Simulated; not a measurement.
# Li2O (111) on ZrC(111): work function and capacitance, part 4 of 4

Aim: how a film of Li2O (111) changes the work function of ZrC(111), and how thick it looks to a field.

Plane-wave DFT, PBEsol, built-in PAW (the session's first sound run).

So far, work function, upper face (eV): step 2 (the bare metal) 4.50; step 3 (10 atoms, units 1) 2.94; step 6 (13 atoms, units 2) 2.06.

## (8) Atoms held, 13 atoms, units 2, field -0.1 V/Å

input.yaml reads:

```yaml
crystal:
  lattice:
    - [3.2668333279, -2.9e-09, 0.0]
    - [-1.6334166614, 2.8291606533, 0.0]
    - [0.0, 0.0, 32.7994529757]
  atoms:
    - { symbol: Zr, position: [0.6666666667, 0.3333333333, 0.2743948201] }
    - { symbol: C, position: [0.0, 0.0, 0.3163325908] }
    - { symbol: Zr, position: [0.3333333333, 0.6666666667, 0.3582703614] }
    - { symbol: C, position: [0.6666666667, 0.3333333333, 0.3996389908] }
    - { symbol: Zr, position: [0.0, 0.0, 0.4386238764] }
    - { symbol: C, position: [0.3333333333, 0.6666666667, 0.4841932271] }
    - { symbol: Zr, position: [0.6666666667, 0.3333333333, 0.5193856823] }
    - { symbol: Li, position: [0.0, 1.0, 0.5829741177] }
    - { symbol: O, position: [0.6666666667, 0.3333333333, 0.5965375228] }
    - { symbol: Li, position: [0.3333333333, 0.6666666667, 0.6174035156] }
    - { symbol: Li, position: [0.6666666667, 0.3333333333, 0.6583501008] }
    - { symbol: O, position: [0.3333333333, 0.6666666667, 0.6768918001] }
    - { symbol: Li, position: [0.0, 1.0, 0.6980881019] }
kpoints:
  mp_grid: { grid: [12, 12, 1] }
hamiltonian:
  xc: pbesol
scf:
  occupations: { method: fermi_dirac, width: 0.1 }
  convergence: { dr2_threshold: 1.0e-10 }
efield:
  axis: 3
  dipole_correction: true
  ramp_position: 0.97
  ramp_width: 0.06
  amplitude: -0.1
output:
  write_potential: true
  write_density: true
  volumetric_format: npy
```

Launch:

```sh
$ dft run input.yaml --threads 4 --pin off --max-ram 6144MiB --backend cpu --events-out ev --progress --plain --runs-dir out
```

Numbers of over 12 decimals in the logs are rounded to 6 here.

What it wrote:

```text
[...]
Crystal: 13 atoms, lattice volume = 303.146 Å³
Basis set: ecut = 420 eV, 6049 PW (Γ)
Bands: 55, of which v1, the nominal top of the filled ones, is band 42 counted from 1 (41 counted from 0)
Symmetry: 6 space group operations
[...]
k-points: 19 of 144 (time reversal used)
[...]
k-point 0: bands = [... 38 lower, 3.4323, 3.4323, 3.9302, 4.2998, 4.7356, 5.4157, 5.4157, 5.6395, ... 9 higher]
  k-point 1: bands = [... 38 lower, 3.0023, 3.3739, 3.9574, 4.4219, 4.7600, 5.0393, 5.5164, 5.5584, ... 9 higher]
  k-point 2: bands = [... 38 lower, 2.4890, 3.2328, 3.8603, 4.3162, 4.6734, 4.7927, 5.2327, 5.8597, ... 9 higher]
  k-point 18: bands = [... 38 lower, 1.8563, 2.0445, 4.0911, 4.4254, 4.7050, 4.8679, 6.9395, 7.2706, ... 9 higher]
[key lines of the parts left out:]
SCF converged after 29 iterations
Free energy (F): -19197.777264 eV
Fermi energy:    4.444262 eV
Dipole field:    D = 0.009078 V/Å  (p = 0.015207 e·Å, saw-weighted, corrected)
```

Elapsed: 38 s, on 4 threads of Arm Neoverse V1, shared host; peak memory 0.92 GiB.

The dipole is 0.0152 e·Å.

## (9) Film on the metal, relaxed, 16 atoms, units 3

System of this step: 3 units of Li2O (111) on ZrC(111). The cell holds 16 atoms: 4 Zr, 3 C, 6 Li and 3 O. Its edges and angles: a = 3.267 Å, b = 3.267 Å, c = 35.467 Å, α = 90.0°, β = 90.0°, γ = 120.0°. Regions: metal, 7 atoms (4 Zr and 3 C); film, 9 atoms (6 Li and 3 O). Vacuum lies along c.

The next thickness, treated alike, to see whether the work function has settled and what the added layers screen.

input.yaml reads:

```yaml
crystal:
  lattice:
    - [3.26683333, 0.0, 0.0]
    - [-1.63341666, 2.82916065, 0.0]
    - [0.0, 0.0, 35.4668112194]
  atoms:
    - { symbol: Zr, position: [0.66666667, 0.33333333, 0.2537583642] }
    - { symbol: C, position: [0.0, 0.0, 0.2925421141] }
    - { symbol: Zr, position: [0.33333333, 0.66666667, 0.331325864] }
    - { symbol: C, position: [0.66666667, 0.33333333, 0.3701096139] }
    - { symbol: Zr, position: [0.0, 0.0, 0.4088933637] }
    - { symbol: C, position: [0.33333333, 0.66666667, 0.4476771136] }
    - { symbol: Zr, position: [0.66666667, 0.33333333, 0.4864608635] }
    - { symbol: Li, position: [3.3e-09, 0.9999999967, 0.5582237289] }
    - { symbol: O, position: [0.6666666633, 0.3333333367, 0.5770255196] }
    - { symbol: Li, position: [0.3333333333, 0.6666666667, 0.5958273103] }
    - { symbol: Li, position: [0.6666666633, 0.3333333367, 0.6334308916] }
    - { symbol: O, position: [0.3333333333, 0.6666666667, 0.6522326823] }
    - { symbol: Li, position: [3.3e-09, 0.9999999967, 0.671034473] }
    - { symbol: Li, position: [0.3333333333, 0.6666666667, 0.7086380544] }
    - { symbol: O, position: [3.3e-09, 0.9999999967, 0.7274398451] }
    - { symbol: Li, position: [0.6666666633, 0.3333333367, 0.7462416358] }
kpoints:
  mp_grid: { grid: [12, 12, 1] }
hamiltonian:
  xc: pbesol
scf:
  occupations: { method: fermi_dirac, width: 0.1 }
  convergence: { dr2_threshold: 1.0e-09 }
efield:
  axis: 3
  dipole_correction: true
  ramp_position: 0.97
  ramp_width: 0.06
relax:
  f_tol: 0.01
  max_steps: 90
  constraints: [{ sites: [0, 1, 2] }]
output:
  write_potential: true
  write_density: true
  volumetric_format: npy
```

What it wrote:

```text
[...]
Crystal: 16 atoms, lattice volume = 327.798 Å³
Basis set: ecut = 420 eV, 6527 PW (Γ), exchange–correlation on 48×48×480 points (8 copies of the dense FFT grid, shifted against one another)
Bands: 64, of which v1, the nominal top of the filled ones, is band 48 counted from 1 (47 counted from 0)
Symmetry: 6 space group operations
[...]
- { symbol: Li, position: [0.333333, 0.666667, 0.571236] }
    - { symbol: Li, position: [0.666667, 0.333333, 0.609068] }
    - { symbol: O, position: [0.333333, 0.666667, 0.626493] }
    - { symbol: Li, position: [0.0, 1.0, 0.645891] }
    - { symbol: Li, position: [0.333333, 0.666667, 0.683113] }
    - { symbol: O, position: [0.0, 1.0, 0.701081] }
    - { symbol: Li, position: [0.666667, 0.333333, 0.719683] }
[key lines of the parts left out:]
SCF converged after 11 iterations
Free energy (F): -20167.653651 eV
Fermi energy:    4.660395 eV
Dipole field:    D = 0.075131 V/Å  (p = 0.136101 e·Å, saw-weighted, corrected)
Work function:   Φ+ = 1.7219 eV   Φ− = 4.3868 eV
```

The job ended after 3.6 min (4 threads; peak memory 0.99 GiB).

The steps of the relaxation:

| step | energy less that of the first step (eV) | largest force component (eV/Å) |
| --- | --- | --- |
| 1 | 0.0000 | 1.4994 |
| 2 | -0.1859 | 0.9734 |
| 3 | -0.2353 | 0.4682 |
| 4 | -0.2848 | 0.2891 |
| 5 | -0.3315 | 0.2106 |
| 6 | -0.3671 | 0.1361 |
| 7 | -0.3798 | 0.1236 |
| 8 | -0.3810 | 0.0969 |
| 9 | -0.3819 | 0.0462 |
| 10 | -0.3821 | 0.0164 |
| 11 | -0.3822 | 0.0071 |

Forces are held to the 6 operations that the run works with; a distortion that breaks them can't arise in this run.

The atoms that moved most (Å):

```csv
atom,dx,dy,dz,length
Li16,0.000,0.000,-0.942,0.942
O15,0.000,0.000,-0.935,0.935
O12,0.000,0.000,-0.913,0.913
Li14,0.000,0.000,-0.905,0.905
Li13,0.000,0.000,-0.892,0.892
Li10,0.000,0.000,-0.872,0.872
O9,0.000,0.000,-0.867,0.867
Li11,0.000,0.000,-0.864,0.864
```

Running mean over 2.751 and then 2.667 Å of the planar mean; the ramp of the sawtooth is left out. Table of electron's electrostatic potential energy less the Fermi level by z:

```
z (Å)  electron's electrostatic potential energy less the Fermi level (eV)
    4                                                                 4.37
    6                                                                 3.50
    8                                                                -4.02
   10                                                                -9.53
   12                                                                -9.97
   14                                                                -10.1
   16                                                                -10.0
   18                                                                -7.43
   20                                                                -5.26
   22                                                                -5.04
   24                                                                -4.74
   26                                                                -2.20
   28                                                                 1.14
   30                                                                 1.66
   32                                                                 1.72
```

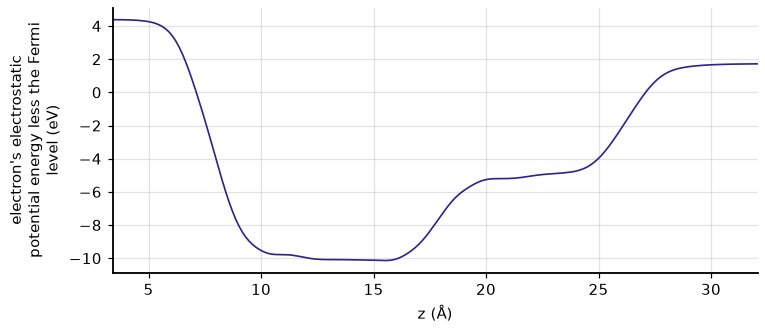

Electron's electrostatic potential energy less the Fermi level, plotted against z.

The relaxation took 11 steps and lowered the energy by 0.38 eV; the largest force on the free atoms ends at 0.0071 eV/Å.

By hand: a sheet of dipoles makes a step −p/(ε₀A) in the electron's potential. With e/ε₀ = 180.95 V·Å, p = 0.1361 e·Å and A = 9.24 Å², that is −180.95 × (0.1361) / 9.24 = -2.665 eV, and the two vacuum levels of the run differ by -2.665 eV.

The work function is now 1.72 eV, -2.77 eV from the bare metal.

## (10) Single point, 16 atoms, units 3, field 0.1 V/Å

input.yaml reads:

```yaml
crystal:
  lattice:
    - [3.2668333279, -2.9e-09, 0.0]
    - [-1.6334166614, 2.8291606533, 0.0]
    - [0.0, 0.0, 35.4668112194]
  atoms:
    - { symbol: Zr, position: [0.6666666667, 0.3333333333, 0.2537583642] }
    - { symbol: C, position: [0.0, 0.0, 0.2925421141] }
    - { symbol: Zr, position: [0.3333333333, 0.6666666667, 0.331325864] }
    - { symbol: C, position: [0.6666666667, 0.3333333333, 0.3695798823] }
    - { symbol: Zr, position: [0.0, 0.0, 0.4056229306] }
    - { symbol: C, position: [0.3333333333, 0.6666666667, 0.4477467495] }
    - { symbol: Zr, position: [0.6666666667, 0.3333333333, 0.4802935571] }
    - { symbol: Li, position: [0.0, 1.0, 0.5393514165] }
    - { symbol: O, position: [0.6666666667, 0.3333333333, 0.5525768677] }
    - { symbol: Li, position: [0.3333333333, 0.6666666667, 0.5712358039] }
    - { symbol: Li, position: [0.6666666667, 0.3333333333, 0.6090679138] }
    - { symbol: O, position: [0.3333333333, 0.6666666667, 0.6264934826] }
    - { symbol: Li, position: [0.0, 1.0, 0.6458905095] }
    - { symbol: Li, position: [0.3333333333, 0.6666666667, 0.683113439] }
    - { symbol: O, position: [0.0, 1.0, 0.7010808314] }
    - { symbol: Li, position: [0.6666666667, 0.3333333333, 0.7196830721] }
kpoints:
  mp_grid: { grid: [12, 12, 1] }
hamiltonian:
  xc: pbesol
scf:
  occupations: { method: fermi_dirac, width: 0.1 }
  convergence: { dr2_threshold: 1.0e-10 }
efield:
  axis: 3
  dipole_correction: true
  ramp_position: 0.97
  ramp_width: 0.06
  amplitude: 0.1
output:
  write_potential: true
  write_density: true
  volumetric_format: npy
```

What it wrote:

```text
[...]
Crystal: 16 atoms, lattice volume = 327.798 Å³
Basis set: ecut = 420 eV, 6527 PW (Γ)
Bands: 64, of which v1, the nominal top of the filled ones, is band 48 counted from 1 (47 counted from 0)
Symmetry: 6 space group operations
[...]
k-points: 19 of 144 (time reversal used)
[...]
k-point 0: bands = [... 44 lower, 3.6808, 3.6808, 4.1419, 4.6931, 4.9680, 5.6635, 5.6635, 5.7969, ... 12 higher]
  k-point 1: bands = [... 44 lower, 3.2489, 3.6219, 4.1745, 4.8128, 4.9885, 5.2811, 5.7200, 5.8065, ... 12 higher]
  k-point 2: bands = [... 44 lower, 2.7384, 3.4799, 4.0907, 4.5561, 4.9106, 5.1638, 5.4732, 6.0834, ... 12 higher]
  k-point 18: bands = [... 44 lower, 2.1079, 2.2911, 4.3483, 4.6707, 4.9501, 5.0909, 7.1867, 7.5095, ... 12 higher]
[key lines of the parts left out:]
SCF converged after 27 iterations
Free energy (F): -20167.673362 eV
Fermi energy:    4.688853 eV
Dipole field:    D = 0.140288 V/Å  (p = 0.254136 e·Å, saw-weighted, corrected)
```

Run time: 48 s. Hardware: 4 threads; peak memory 1 GiB; 3.2 min of CPU time.

The dipole is 0.254 e·Å.

## (11) Single point, 16 atoms, units 3, field -0.1 V/Å

Edit input.yaml of step 10 so:

```diff
@@ -34,3 +34,3 @@
   ramp_width: 0.06
-  amplitude: 0.1
+  amplitude: -0.1
 output:
```

What it wrote:

```text
[...]
Crystal: 16 atoms, lattice volume = 327.798 Å³
Basis set: ecut = 420 eV, 6527 PW (Γ)
Bands: 64, of which v1, the nominal top of the filled ones, is band 48 counted from 1 (47 counted from 0)
Symmetry: 6 space group operations
[...]
k-points: 19 of 144 (time reversal used)
[...]
k-point 0: bands = [... 44 lower, 3.6191, 3.6191, 4.1148, 4.5742, 4.9130, 5.6019, 5.6019, 5.7368, ... 12 higher]
  k-point 1: bands = [... 44 lower, 3.1883, 3.5602, 4.1417, 4.6953, 4.9349, 5.2202, 5.6623, 5.7448, ... 12 higher]
  k-point 2: bands = [... 44 lower, 2.6769, 3.4184, 4.0446, 4.5006, 4.8517, 5.0516, 5.4184, 6.0307, ... 12 higher]
  k-point 18: bands = [... 44 lower, 2.0462, 2.2303, 4.2865, 4.6086, 4.8883, 5.0307, 7.1254, 7.4538, ... 12 higher]
[key lines of the parts left out:]
SCF converged after 27 iterations
Free energy (F): -20167.646198 eV
Fermi energy:    4.627657 eV
Dipole field:    D = 0.008961 V/Å  (p = 0.016234 e·Å, saw-weighted, corrected)
```

Elapsed: 48 s, on 4 threads; peak memory 1 GiB.

The dipole is 0.0162 e·Å.

## (12) Work function against thickness

This step: plane-wave DFT, PBEsol, built-in PAW; work function against the film's thickness.

The runs are now put side by side.

The work function, upper face by units of the film:

| units of the film | work function, upper face (eV) |
| --- | --- |
| 0.00 | 4.50 |
| 1.00 | 2.94 |
| 2.00 | 2.06 |
| 3.00 | 1.72 |

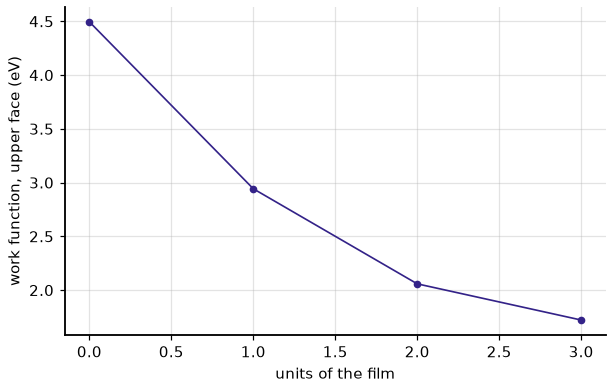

Work function, upper face against units of the film.

Dipole along the normal against units of the film:

```
units of the film  dipole along the normal (e·Å)
             0.00                       -0.00468
             1.00                         0.0738
             2.00                          0.119
             3.00                          0.136
```

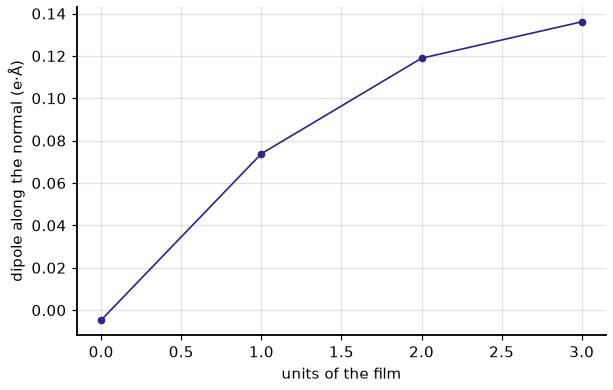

Dipole along the normal, plotted against units of the film.

## (13) A changed input: hamiltonian.hubbard

This step: plane-wave DFT, PBEsol, built-in PAW, but for the change named below.

System of this step: 1 unit of Li2O (111) on ZrC(111). The cell holds 10 atoms: 4 Zr, 3 C, 2 Li and 1 O. Cell: a = 3.267 Å, b = 3.267 Å, c = 30.132 Å, α = 90.0°, β = 90.0°, γ = 120.0°. Regions: metal, 7 atoms (4 Zr and 3 C); film, 3 atoms (2 Li and 1 O). Vacuum lies along c.

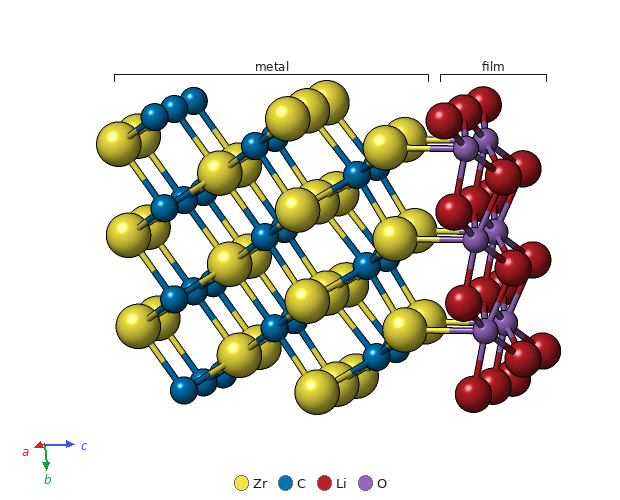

The cell of this step (zirconium yellow, carbon blue, lithium red, oxygen purple). Bonds to atoms that aren't drawn are left out. 2×3×1 cells are drawn. Some periodic images of atoms are drawn too.

A run with a changed input: it repeats the earlier run at 0.1 V/Å, 1 unit with hamiltonian.hubbard to sites: [species: Zr, l: d, u_eff: 4.0], double_counting: amf.

input.yaml reads:

```yaml
crystal:
  lattice:
    - [3.2668333279, -2.9e-09, 0.0]
    - [-1.6334166614, 2.8291606533, 0.0]
    - [0.0, 0.0, 30.1320947321]
  atoms:
    - { symbol: Zr, position: [0.6666666667, 0.3333333333, 0.2986848435] }
    - { symbol: C, position: [0.0, 0.0, 0.3443350364] }
    - { symbol: Zr, position: [0.3333333333, 0.6666666667, 0.3899852292] }
    - { symbol: C, position: [0.6666666667, 0.3333333333, 0.4350269282] }
    - { symbol: Zr, position: [0.0, 0.0, 0.4774491281] }
    - { symbol: C, position: [0.3333333333, 0.6666666667, 0.5271182247] }
    - { symbol: Zr, position: [0.6666666667, 0.3333333333, 0.5653338873] }
    - { symbol: Li, position: [0.0, 1.0, 0.6338529586] }
    - { symbol: O, position: [0.6666666667, 0.3333333333, 0.6458226907] }
    - { symbol: Li, position: [0.3333333333, 0.6666666667, 0.6735654766] }
kpoints:
  mp_grid: { grid: [12, 12, 1] }
hamiltonian:
  xc: pbesol
  hubbard: { sites: [{ species: Zr, l: d, u_eff: 4.0 }], double_counting: amf }
scf:
  occupations: { method: fermi_dirac, width: 0.1 }
  convergence: { dr2_threshold: 1.0e-10 }
efield:
  axis: 3
  dipole_correction: true
  ramp_position: 0.97
  ramp_width: 0.06
  amplitude: 0.1
output:
  write_potential: true
  write_density: true
  volumetric_format: npy
```

What it wrote:

```text
Zr: projections on atomic orbitals take those of the free atom [Ar 3d10] 4s2 4p6 4d2 5s2, of charge +0.00 (hamiltonian.pseudopotentials.projection_atoms); the dataset's partial waves leave at most 4.4e-6 of an orbital's norm unspanned inside its sphere
C: projections on atomic orbitals take those of the free atom [He] 2s2 2p2, of charge +0.00 (hamiltonian.pseudopotentials.projection_atoms); the dataset's partial waves leave at most 3.7e-9 of an orbital's norm unspanned inside its sphere
Li: projections on atomic orbitals take those of the free atom 1s2 2s1, of charge +0.00 (hamiltonian.pseudopotentials.projection_atoms); the dataset's partial waves leave at most 8.9e-11 of an orbital's norm unspanned inside its sphere
O: projections on atomic orbitals take those of the free atom [He] 2s2 2p4, of charge +0.00 (hamiltonian.pseudopotentials.projection_atoms); the dataset's partial waves leave at most 1.9e-8 of an orbital's norm unspanned inside its sphere
[...]
Crystal: 10 atoms, lattice volume = 278.493 Å³
Basis set: ecut = 420 eV, 5537 PW (Γ)
Bands: 46, of which v1, the nominal top of the filled ones, is band 36 counted from 1 (35 counted from 0)
Symmetry: 6 space group operations
[...]
k-points: 19 of 144 (time reversal used)
[...]
SCF iter   1: F=—  HF=-18240.732674 eV  |F-HF|=—  |Δ(HF+E_count)|=         —  Δρ=9.05e-2  dr2=1.39e2  ethr=3.10e-3  p=0.075 e·Å  D=4.88e-2 V/Å  ΔV_dip=-1.47 eV  dr2_dipole=3.19e1  V_vac-E_F(+/−)=9.53/8.24 eV  ⟨swp⟩=11.2  Hψ=4817  notcnv=0  defer=6
[...]
SCF iter  35: F=-18228.352894 eV  HF=-18228.352894 eV  |F-HF|=1.09e-10  |Δ(HF+E_count)|=  3.64e-11  Δρ=6.55e-8  dr2=2.85e-11  ethr=1.00e-12  p=0.153 e·Å  D=9.96e-2 V/Å  ΔV_dip=-3.00 eV  dr2_dipole=9.77e-12  V_vac-E_F(+/−)=3.47/3.71 eV  ⟨swp⟩=16.2  Hψ=3763  notcnv=0
SCF 1 converged in 35 iterations: F = -18228.352894 eV  dr2 = 2.85e-11
[...]
SCF converged after 35 iterations
Free energy (F): -18228.352894 eV
[...]
Internal energy: -18228.207755 eV  (E = F + TS)
E sigma→0 (E₀):  -18228.280324 eV
Entropy (-TS):   -0.145139 eV (-14.514 meV/atom)
Fermi energy:    4.115667 eV
Dipole field:    D = 0.099614 V/Å  (p = 0.153311 e·Å, saw-weighted, corrected)
Work function:   not extracted (applied field tilts the vacuum); planar V_es + V_field profile in the machine report
[...]
DFT+U double counting: amf (around mean field; hamiltonian.hubbard.double_counting)
--- Band table (eV; the first three rows and the last of 19) ---
  k-point 0: bands = [... 32 lower, 2.9041, 2.9041, 3.6105, 3.7261, 4.6520, 5.1796, 5.1796, 5.7938, ... 6 higher]
  k-point 1: bands = [... 32 lower, 2.5193, 2.8641, 3.6447, 3.8294, 4.6676, 4.7534, 5.3246, 5.3994, ... 6 higher]
  k-point 2: bands = [... 32 lower, 2.1353, 2.7631, 3.5205, 4.0714, 4.1655, 4.5161, 5.0981, 5.7168, ... 6 higher]
  k-point 18: bands = [... 32 lower, 1.5017, 1.6122, 3.3831, 3.7085, 4.6651, 4.9698, 6.6618, 7.2264, ... 6 higher]
Occupation matrices written to <dir>
```

It took 32 s on 4 threads; peak memory 0.84 GiB; 2.1 min of CPU time.

This step gave:

| Property | Result |
| --- | --- |
| energy at zero smearing | -18228.2803 eV |
| dipole along the normal | 0.1533 e·Å |

```csv
quantity,this run,earlier run,difference
dipole along the normal (e·Å),0.1533,0.1584,-0.0051
```

It moves by -0.00512 e·Å.

## (14) Outcome

```yaml
work_function_of_the_strained_metal: 4.50 eV
work_function_with_1_unit: 2.94 eV
work_function_with_2_units: 2.06 eV
work_function_with_3_units: 1.72 eV
```

**Reading.** The thickest film changes the work function by -2.77 eV, to 1.72 eV; no ε of the film was obtained. The change has not levelled off over these thicknesses. A fall is what compression of the metal's electron tail, or electrons passing from film to metal, would give. In some field runs the program warns of electrons in the vacuum, so the response of those films is left out. Film thickness counts from the metal's top layer to the film's top atom, and the fit includes the thinnest film, which has no interior. There is no dispersion term, so a weakly bound film may sit too far out, which weakens the change of the work function. The metal is strained by -1.7 % against its tabulated lattice to fit the film, and one registry was run. In 1 run of the series (-0.1 V/Å) the program warns that electrons reach the sawtooth's ramp, which makes dipole and work function less sure.

[Logs are printed without paths, hosts, clocks, repeated set-up lines and the standing remarks that a program may print on its own settings, such as how far it seeks lower states.]

[Hosts, paths, dates, database ids (printed as entryN), source tags and the programs' standing remarks are cut or masked in the printed files.]

[Maps of the electrostatic potential energy from the program leave out the sawtooth potential of an applied field or a dipole correction, so their vacuum need not be flat; planar profiles and work functions include it.]
